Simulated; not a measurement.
Molecular dynamics, with input and output: TaNH4Cl3OF (part 1 of 4)

TaNH4Cl3OF, computed with RHF/def2-SVP.

It belongs to a series of runs on one base structure; here: dynamics from the highest image of the converged band. Figures and captions count atoms from 1; the log counts them from 0 in places.

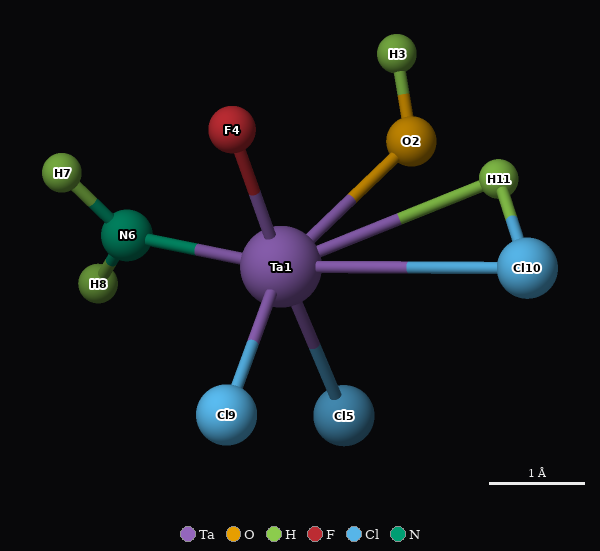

*The input geometry (ball-and-stick view, seen at a tilt; atoms are numbered from 1 in the order of the input). Sticks mark near contacts.*

**Input file**
```yaml
crystal:
  periodic: [false, false, false]
  atoms:
    - { symbol: Ta, position_ang: [-0.097204, -0.187849, -0.243565] }
    - { symbol: O, position_ang: [1.942202, -0.03471, -0.228201] }
    - { symbol: H, position_ang: [2.453415, 0.41316, 0.434046] }
    - { symbol: F, position_ang: [0.095726, -0.374805, 1.626295] }
    - { symbol: Cl, position_ang: [-0.102138, 0.291931, -2.547684] }
    - { symbol: "N", position_ang: [-0.761277, 1.584347, 0.128991] }
    - { symbol: H, position_ang: [-0.941638, 1.894415, 1.068939] }
    - { symbol: H, position_ang: [-1.048556, 2.256053, -0.559982] }
    - { symbol: Cl, position_ang: [-1.985468, -1.558101, -0.278255] }
    - { symbol: Cl, position_ang: [1.403186, -2.57866, -0.674456] }
    - { symbol: H, position_ang: [2.100653, -1.316383, -0.439625] }
basis:
  gaussian: { orbitals: def2-SVP }
hamiltonian:
  xc: hf
md:
  timestep: 0.5
  n_steps: 200
  ensemble: nve
  temperature: 100.0
  initial_velocities: maxwell_boltzmann
  seed: 10675
```

Launched with:
```bash
dft run input.yaml --threads 4 --pin off --max-ram 5120MiB --backend cpu --events-out ev --progress --plain --runs-dir out
```

**The program's output**
```
Engine: dft, aarch64-unknown-linux-gnu
Functional definition: HF
  exchange = exact_x
  correlation = 0
1521 factors; integrals over basis functions are off by at most 3.4e-4 eV
mean field evaluation 1: about -45315.8393 eV, gradient 5.9e1 eV
mean field evaluation 2: about -45316.0418 eV, gradient 5.9e1 eV
mean field evaluation 4: about -45323.3557 eV, gradient 4.9e0 eV
mean field evaluation 8: about -45323.4497 eV, gradient 6.2e-1 eV
mean field -45323.45102128 eV, -1665.6061036936 hartree, gradient 7.4e-5 eV, S^2 0.000000; 0 other end points of the search recorded, 0 dependent functions left out
the calculation of the forces begins
reference -45323.45102128 eV, -1665.6061036936 hartree; 46, 46 occupied and 102, 102 virtual orbitals, 1521 factors
md step     0: t =     0.00 fs  T =   100.0 K  F+E_penalty+E_count = -45323.45102128 eV  E_kin = 0.116334 eV  conserved = -45323.33468728 eV  (40 SCF iters)
these checks for a lower state are left out or cut short: starts, cluster_reference, orbital_swaps, neighbouring_geometries, increment
1521 factors; integrals over basis functions are off by at most 3.5e-4 eV
mean field evaluation 16: about -45323.4449 eV, gradient 1.3e0 eV
mean field -45323.44891144 eV, -1665.6060261583 hartree, gradient 1.5e-5 eV, S^2 0.000000; 0 other end points of the search recorded, 0 dependent functions left out
the calculation of the forces begins
reference -45323.44891144 eV, -1665.6060261583 hartree; 46, 46 occupied and 102, 102 virtual orbitals, 1521 factors
md step     1: t =     0.50 fs  T =    98.2 K  F+E_penalty+E_count = -45323.44891144 eV  E_kin = 0.114289 eV  conserved = -45323.33462247 eV  (43 SCF iters)
[... from here on the SCF iterations and repeated set-up lines of each step are left out, up to the last step ...]
md step     2: t =     1.00 fs  T =    93.6 K  F+E_penalty+E_count = -45323.44336315 eV  E_kin = 0.108890 eV  conserved = -45323.33447297 eV  (43 SCF iters)
md step     3: t =     1.50 fs  T =    88.0 K  F+E_penalty+E_count = -45323.43668798 eV  E_kin = 0.102374 eV  conserved = -45323.33431370 eV  (43 SCF iters)
md step     4: t =     2.00 fs  T =    83.5 K  F+E_penalty+E_count = -45323.43137318 eV  E_kin = 0.097160 eV  conserved = -45323.33421343 eV  (43 SCF iters)
md step     5: t =     2.50 fs  T =    81.5 K  F+E_penalty+E_count = -45323.42899406 eV  E_kin = 0.094784 eV  conserved = -45323.33421047 eV  (43 SCF iters)
md step     6: t =     3.00 fs  T =    81.9 K  F+E_penalty+E_count = -45323.42960588 eV  E_kin = 0.095304 eV  conserved = -45323.33430160 eV  (43 SCF iters)
md step     7: t =     3.50 fs  T =    83.7 K  F+E_penalty+E_count = -45323.43178513 eV  E_kin = 0.097338 eV  conserved = -45323.33444730 eV  (43 SCF iters)
md step     8: t =     4.00 fs  T =    84.8 K  F+E_penalty+E_count = -45323.43325891 eV  E_kin = 0.098674 eV  conserved = -45323.33458470 eV  (43 SCF iters)
md step     9: t =     4.50 fs  T =    83.6 K  F+E_penalty+E_count = -45323.43190465 eV  E_kin = 0.097257 eV  conserved = -45323.33464801 eV  (43 SCF iters)
md step    10: t =     5.00 fs  T =    79.2 K  F+E_penalty+E_count = -45323.42677700 eV  E_kin = 0.092180 eV  conserved = -45323.33459669 eV  (43 SCF iters)
md step    11: t =     5.50 fs  T =    72.4 K  F+E_penalty+E_count = -45323.41871763 eV  E_kin = 0.084275 eV  conserved = -45323.33444267 eV  (43 SCF iters)
md step    12: t =     6.00 fs  T =    65.2 K  F+E_penalty+E_count = -45323.41013086 eV  E_kin = 0.075871 eV  conserved = -45323.33426016 eV  (42 SCF iters)
md step    13: t =     6.50 fs  T =    59.9 K  F+E_penalty+E_count = -45323.40382403 eV  E_kin = 0.069671 eV  conserved = -45323.33415265 eV  (42 SCF iters)
md step    14: t =     7.00 fs  T =    57.8 K  F+E_penalty+E_count = -45323.40143708 eV  E_kin = 0.067251 eV  conserved = -45323.33418614 eV  (43 SCF iters)
md step    15: t =     7.50 fs  T =    58.6 K  F+E_penalty+E_count = -45323.40245740 eV  E_kin = 0.068119 eV  conserved = -45323.33433853 eV  (43 SCF iters)
md step    16: t =     8.00 fs  T =    60.2 K  F+E_penalty+E_count = -45323.40455459 eV  E_kin = 0.070041 eV  conserved = -45323.33451382 eV  (43 SCF iters)
md step    17: t =     8.50 fs  T =    60.5 K  F+E_penalty+E_count = -45323.40502362 eV  E_kin = 0.070413 eV  conserved = -45323.33461047 eV  (43 SCF iters)
md step    18: t =     9.00 fs  T =    58.2 K  F+E_penalty+E_count = -45323.40233233 eV  E_kin = 0.067748 eV  conserved = -45323.33458442 eV  (41 SCF iters)
md step    19: t =     9.50 fs  T =    53.6 K  F+E_penalty+E_count = -45323.39682537 eV  E_kin = 0.062363 eV  conserved = -45323.33446237 eV  (43 SCF iters)
md step    20: t =    10.00 fs  T =    48.2 K  F+E_penalty+E_count = -45323.39034731 eV  E_kin = 0.056035 eV  conserved = -45323.33431245 eV  (42 SCF iters)
md step    21: t =    10.50 fs  T =    43.8 K  F+E_penalty+E_count = -45323.38520900 eV  E_kin = 0.051006 eV  conserved = -45323.33420254 eV  (43 SCF iters)
md step    22: t =    11.00 fs  T =    42.1 K  F+E_penalty+E_count = -45323.38312919 eV  E_kin = 0.048957 eV  conserved = -45323.33417212 eV  (43 SCF iters)
md step    23: t =    11.50 fs  T =    43.3 K  F+E_penalty+E_count = -45323.38459717 eV  E_kin = 0.050372 eV  conserved = -45323.33422550 eV  (42 SCF iters)
md step    24: t =    12.00 fs  T =    46.8 K  F+E_penalty+E_count = -45323.38879290 eV  E_kin = 0.054456 eV  conserved = -45323.33433714 eV  (43 SCF iters)
md step    25: t =    12.50 fs  T =    51.2 K  F+E_penalty+E_count = -45323.39398947 eV  E_kin = 0.059528 eV  conserved = -45323.33446165 eV  (43 SCF iters)
md step    26: t =    13.00 fs  T =    54.8 K  F+E_penalty+E_count = -45323.39827825 eV  E_kin = 0.063732 eV  conserved = -45323.33454610 eV  (42 SCF iters)
md step    27: t =    13.50 fs  T =    56.6 K  F+E_penalty+E_count = -45323.40041334 eV  E_kin = 0.065867 eV  conserved = -45323.33454585 eV  (42 SCF iters)
md step    28: t =    14.00 fs  T =    56.8 K  F+E_penalty+E_count = -45323.40049222 eV  E_kin = 0.066043 eV  conserved = -45323.33444962 eV  (43 SCF iters)
md step    29: t =    14.50 fs  T =    56.6 K  F+E_penalty+E_count = -45323.40009252 eV  E_kin = 0.065793 eV  conserved = -45323.33429957 eV  (43 SCF iters)
md step    30: t =    15.00 fs  T =    57.9 K  F+E_penalty+E_count = -45323.40158998 eV  E_kin = 0.067408 eV  conserved = -45323.33418172 eV  (43 SCF iters)
md step    31: t =    15.50 fs  T =    62.5 K  F+E_penalty+E_count = -45323.40683973 eV  E_kin = 0.072664 eV  conserved = -45323.33417571 eV  (43 SCF iters)
md step    32: t =    16.00 fs  T =    70.2 K  F+E_penalty+E_count = -45323.41598468 eV  E_kin = 0.081690 eV  conserved = -45323.33429498 eV  (43 SCF iters)
md step    33: t =    16.50 fs  T =    79.8 K  F+E_penalty+E_count = -45323.42726423 eV  E_kin = 0.092792 eV  conserved = -45323.33447231 eV  (43 SCF iters)
md step    34: t =    17.00 fs  T =    88.9 K  F+E_penalty+E_count = -45323.43802347 eV  E_kin = 0.103415 eV  conserved = -45323.33460835 eV  (43 SCF iters)
md step    35: t =    17.50 fs  T =    95.9 K  F+E_penalty+E_count = -45323.44621281 eV  E_kin = 0.111574 eV  conserved = -45323.33463859 eV  (42 SCF iters)
md step    36: t =    18.00 fs  T =   100.4 K  F+E_penalty+E_count = -45323.45138842 eV  E_kin = 0.116825 eV  conserved = -45323.33456297 eV  (43 SCF iters)
md step    37: t =    18.50 fs  T =   103.4 K  F+E_penalty+E_count = -45323.45474222 eV  E_kin = 0.120313 eV  conserved = -45323.33442951 eV  (43 SCF iters)
md step    38: t =    19.00 fs  T =   106.7 K  F+E_penalty+E_count = -45323.45838275 eV  E_kin = 0.124085 eV  conserved = -45323.33429789 eV  (42 SCF iters)
md step    39: t =    19.50 fs  T =   111.9 K  F+E_penalty+E_count = -45323.46439855 eV  E_kin = 0.130183 eV  conserved = -45323.33421530 eV  (43 SCF iters)
md step    40: t =    20.00 fs  T =   120.3 K  F+E_penalty+E_count = -45323.47410390 eV  E_kin = 0.139897 eV  conserved = -45323.33420700 eV  (42 SCF iters)
md step    41: t =    20.50 fs  T =   131.8 K  F+E_penalty+E_count = -45323.48762665 eV  E_kin = 0.153350 eV  conserved = -45323.33427693 eV  (44 SCF iters)
md step    42: t =    21.00 fs  T =   145.7 K  F+E_penalty+E_count = -45323.50385524 eV  E_kin = 0.169448 eV  conserved = -45323.33440676 eV  (43 SCF iters)
md step    43: t =    21.50 fs  T =   160.1 K  F+E_penalty+E_count = -45323.52075395 eV  E_kin = 0.186199 eV  conserved = -45323.33455495 eV  (43 SCF iters)
md step    44: t =    22.00 fs  T =   173.1 K  F+E_penalty+E_count = -45323.53603530 eV  E_kin = 0.201370 eV  conserved = -45323.33466516 eV  (44 SCF iters)
md step    45: t =    22.50 fs  T =   183.4 K  F+E_penalty+E_count = -45323.54803827 eV  E_kin = 0.213349 eV  conserved = -45323.33468911 eV  (44 SCF iters)
md step    46: t =    23.00 fs  T =   190.7 K  F+E_penalty+E_count = -45323.55644828 eV  E_kin = 0.221830 eV  conserved = -45323.33461793 eV  (43 SCF iters)
md step    47: t =    23.50 fs  T =   195.9 K  F+E_penalty+E_count = -45323.56240104 eV  E_kin = 0.227904 eV  conserved = -45323.33449707 eV  (43 SCF iters)
md step    48: t =    24.00 fs  T =   200.6 K  F+E_penalty+E_count = -45323.56777626 eV  E_kin = 0.233374 eV  conserved = -45323.33440242 eV  (44 SCF iters)
md step    49: t =    24.50 fs  T =   206.0 K  F+E_penalty+E_count = -45323.57405761 eV  E_kin = 0.239671 eV  conserved = -45323.33438637 eV  (44 SCF iters)
md step    50: t =    25.00 fs  T =   212.4 K  F+E_penalty+E_count = -45323.58155191 eV  E_kin = 0.247112 eV  conserved = -45323.33443942 eV  (44 SCF iters)
md step    51: t =    25.50 fs  T =   219.2 K  F+E_penalty+E_count = -45323.58952111 eV  E_kin = 0.255017 eV  conserved = -45323.33450406 eV  (44 SCF iters)
md step    52: t =    26.00 fs  T =   225.6 K  F+E_penalty+E_count = -45323.59707328 eV  E_kin = 0.262502 eV  conserved = -45323.33457155 eV  (45 SCF iters)
md step    53: t =    26.50 fs  T =   231.5 K  F+E_penalty+E_count = -45323.60379882 eV  E_kin = 0.269261 eV  conserved = -45323.33453754 eV  (44 SCF iters)
md step    54: t =    27.00 fs  T =   237.1 K  F+E_penalty+E_count = -45323.61026519 eV  E_kin = 0.275790 eV  conserved = -45323.33447525 eV  (44 SCF iters)
md step    55: t =    27.50 fs  T =   243.3 K  F+E_penalty+E_count = -45323.61743604 eV  E_kin = 0.283009 eV  conserved = -45323.33442726 eV  (43 SCF iters)
md step    56: t =    28.00 fs  T =   250.7 K  F+E_penalty+E_count = -45323.62606634 eV  E_kin = 0.291641 eV  conserved = -45323.33442513 eV  (44 SCF iters)
md step    57: t =    28.50 fs  T =   259.4 K  F+E_penalty+E_count = -45323.63620151 eV  E_kin = 0.301724 eV  conserved = -45323.33447711 eV  (44 SCF iters)
md step    58: t =    29.00 fs  T =   268.6 K  F+E_penalty+E_count = -45323.64703109 eV  E_kin = 0.312463 eV  conserved = -45323.33456804 eV  (41 SCF iters)
md step    59: t =    29.50 fs  T =   277.2 K  F+E_penalty+E_count = -45323.65711469 eV  E_kin = 0.322449 eV  conserved = -45323.33466528 eV  (44 SCF iters)
md step    60: t =    30.00 fs  T =   283.8 K  F+E_penalty+E_count = -45323.66489117 eV  E_kin = 0.330162 eV  conserved = -45323.33472877 eV  (43 SCF iters)
md step    61: t =    30.50 fs  T =   287.6 K  F+E_penalty+E_count = -45323.66931684 eV  E_kin = 0.334594 eV  conserved = -45323.33472325 eV  (44 SCF iters)
md step    62: t =    31.00 fs  T =   288.6 K  F+E_penalty+E_count = -45323.67042086 eV  E_kin = 0.335785 eV  conserved = -45323.33463574 eV  (44 SCF iters)
md step    63: t =    31.50 fs  T =   288.0 K  F+E_penalty+E_count = -45323.66950622 eV  E_kin = 0.335016 eV  conserved = -45323.33449057 eV  (43 SCF iters)
md step    64: t =    32.00 fs  T =   287.5 K  F+E_penalty+E_count = -45323.66876453 eV  E_kin = 0.334413 eV  conserved = -45323.33435182 eV  (44 SCF iters)
md step    65: t =    32.50 fs  T =   288.8 K  F+E_penalty+E_count = -45323.67029437 eV  E_kin = 0.335997 eV  conserved = -45323.33429762 eV  (44 SCF iters)
md step    66: t =    33.00 fs  T =   292.7 K  F+E_penalty+E_count = -45323.67492095 eV  E_kin = 0.340549 eV  conserved = -45323.33437225 eV  (44 SCF iters)
md step    67: t =    33.50 fs  T =   298.3 K  F+E_penalty+E_count = -45323.68153321 eV  E_kin = 0.346984 eV  conserved = -45323.33454898 eV  (43 SCF iters)
md step    68: t =    34.00 fs  T =   303.2 K  F+E_penalty+E_count = -45323.68749071 eV  E_kin = 0.352753 eV  conserved = -45323.33473783 eV  (44 SCF iters)
md step    69: t =    34.50 fs  T =   305.3 K  F+E_penalty+E_count = -45323.68997212 eV  E_kin = 0.355131 eV  conserved = -45323.33484097 eV  (44 SCF iters)
md step    70: t =    35.00 fs  T =   303.1 K  F+E_penalty+E_count = -45323.68745545 eV  E_kin = 0.352646 eV  conserved = -45323.33480982 eV  (44 SCF iters)
md step    71: t =    35.50 fs  T =   297.3 K  F+E_penalty+E_count = -45323.68047093 eV  E_kin = 0.345806 eV  conserved = -45323.33466463 eV  (44 SCF iters)
md step    72: t =    36.00 fs  T =   289.6 K  F+E_penalty+E_count = -45323.67131749 eV  E_kin = 0.336846 eV  conserved = -45323.33447121 eV  (44 SCF iters)
md step    73: t =    36.50 fs  T =   282.6 K  F+E_penalty+E_count = -45323.66305910 eV  E_kin = 0.328755 eV  conserved = -45323.33430375 eV  (44 SCF iters)
md step    74: t =    37.00 fs  T =   278.6 K  F+E_penalty+E_count = -45323.65836081 eV  E_kin = 0.324144 eV  conserved = -45323.33421721 eV  (44 SCF iters)
md step    75: t =    37.50 fs  T =   278.8 K  F+E_penalty+E_count = -45323.65860299 eV  E_kin = 0.324366 eV  conserved = -45323.33423680 eV  (44 SCF iters)
md step    76: t =    38.00 fs  T =   282.9 K  F+E_penalty+E_count = -45323.66347091 eV  E_kin = 0.329115 eV  conserved = -45323.33435637 eV  (44 SCF iters)
md step    77: t =    38.50 fs  T =   289.3 K  F+E_penalty+E_count = -45323.67106114 eV  E_kin = 0.336522 eV  conserved = -45323.33453869 eV  (41 SCF iters)
md step    78: t =    39.00 fs  T =   295.5 K  F+E_penalty+E_count = -45323.67848547 eV  E_kin = 0.343764 eV  conserved = -45323.33472187 eV  (44 SCF iters)
md step    79: t =    39.50 fs  T =   299.2 K  F+E_penalty+E_count = -45323.68287009 eV  E_kin = 0.348037 eV  conserved = -45323.33483344 eV  (44 SCF iters)
md step    80: t =    40.00 fs  T =   298.9 K  F+E_penalty+E_count = -45323.68249186 eV  E_kin = 0.347673 eV  conserved = -45323.33481926 eV  (44 SCF iters)
md step    81: t =    40.50 fs  T =   294.8 K  F+E_penalty+E_count = -45323.67759149 eV  E_kin = 0.342914 eV  conserved = -45323.33467776 eV  (44 SCF iters)
md step    82: t =    41.00 fs  T =   288.7 K  F+E_penalty+E_count = -45323.67036510 eV  E_kin = 0.335893 eV  conserved = -45323.33447253 eV  (44 SCF iters)
md step    83: t =    41.50 fs  T =   283.4 K  F+E_penalty+E_count = -45323.66396839 eV  E_kin = 0.329664 eV  conserved = -45323.33430470 eV  (43 SCF iters)
md step    84: t =    42.00 fs  T =   280.9 K  F+E_penalty+E_count = -45323.66097813 eV  E_kin = 0.326726 eV  conserved = -45323.33425258 eV  (43 SCF iters)
md step    85: t =    42.50 fs  T =   281.8 K  F+E_penalty+E_count = -45323.66220256 eV  E_kin = 0.327877 eV  conserved = -45323.33432579 eV  (43 SCF iters)
md step    86: t =    43.00 fs  T =   285.4 K  F+E_penalty+E_count = -45323.66652736 eV  E_kin = 0.332059 eV  conserved = -45323.33446789 eV  (43 SCF iters)
md step    87: t =    43.50 fs  T =   289.8 K  F+E_penalty+E_count = -45323.67175876 eV  E_kin = 0.337157 eV  conserved = -45323.33460127 eV  (43 SCF iters)
md step    88: t =    44.00 fs  T =   293.2 K  F+E_penalty+E_count = -45323.67580653 eV  E_kin = 0.341134 eV  conserved = -45323.33467268 eV  (42 SCF iters)
md step    89: t =    44.50 fs  T =   294.7 K  F+E_penalty+E_count = -45323.67752061 eV  E_kin = 0.342851 eV  conserved = -45323.33466955 eV  (42 SCF iters)
md step    90: t =    45.00 fs  T =   294.2 K  F+E_penalty+E_count = -45323.67690893 eV  E_kin = 0.342299 eV  conserved = -45323.33461039 eV  (43 SCF iters)
md step    91: t =    45.50 fs  T =   292.6 K  F+E_penalty+E_count = -45323.67486473 eV  E_kin = 0.340338 eV  conserved = -45323.33452703 eV  (42 SCF iters)
md step    92: t =    46.00 fs  T =   290.7 K  F+E_penalty+E_count = -45323.67267279 eV  E_kin = 0.338222 eV  conserved = -45323.33445064 eV  (42 SCF iters)
md step    93: t =    46.50 fs  T =   289.8 K  F+E_penalty+E_count = -45323.67151397 eV  E_kin = 0.337110 eV  conserved = -45323.33440437 eV  (43 SCF iters)
md step    94: t =    47.00 fs  T =   290.3 K  F+E_penalty+E_count = -45323.67210405 eV  E_kin = 0.337707 eV  conserved = -45323.33439683 eV  (43 SCF iters)
md step    95: t =    47.50 fs  T =   292.4 K  F+E_penalty+E_count = -45323.67456394 eV  E_kin = 0.340145 eV  conserved = -45323.33441921 eV  (42 SCF iters)
md step    96: t =    48.00 fs  T =   295.8 K  F+E_penalty+E_count = -45323.67859161 eV  E_kin = 0.344111 eV  conserved = -45323.33448066 eV  (43 SCF iters)
md step    97: t =    48.50 fs  T =   300.1 K  F+E_penalty+E_count = -45323.68367212 eV  E_kin = 0.349175 eV  conserved = -45323.33449761 eV  (41 SCF iters)
md step    98: t =    49.00 fs  T =   305.2 K  F+E_penalty+E_count = -45323.68957568 eV  E_kin = 0.355077 eV  conserved = -45323.33449852 eV  (43 SCF iters)
md step    99: t =    49.50 fs  T =   311.0 K  F+E_penalty+E_count = -45323.69626130 eV  E_kin = 0.361756 eV  conserved = -45323.33450566 eV  (43 SCF iters)
md step   100: t =    50.00 fs  T =   317.2 K  F+E_penalty+E_count = -45323.70357706 eV  E_kin = 0.369029 eV  conserved = -45323.33454836 eV  (42 SCF iters)
md step   101: t =    50.50 fs  T =   323.4 K  F+E_penalty+E_count = -45323.71081591 eV  E_kin = 0.376218 eV  conserved = -45323.33459837 eV  (42 SCF iters)
md step   102: t =    51.00 fs  T =   328.5 K  F+E_penalty+E_count = -45323.71683291 eV  E_kin = 0.382158 eV  conserved = -45323.33467441 eV  (43 SCF iters)
md step   103: t =    51.50 fs  T =   331.6 K  F+E_penalty+E_count = -45323.72050211 eV  E_kin = 0.385817 eV  conserved = -45323.33468464 eV  (42 SCF iters)
md step   104: t =    52.00 fs  T =   332.8 K  F+E_penalty+E_count = -45323.72173892 eV  E_kin = 0.387138 eV  conserved = -45323.33460111 eV  (43 SCF iters)
md step   105: t =    52.50 fs  T =   333.0 K  F+E_penalty+E_count = -45323.72186637 eV  E_kin = 0.387406 eV  conserved = -45323.33446015 eV  (43 SCF iters)
```

Timing: the run behind this (11 atoms in its input) took 7.3 min (wall time) on 4 threads of Arm Neoverse V1, with a peak memory of 0.48 GiB. The host was shared with other jobs. The program was a development build.
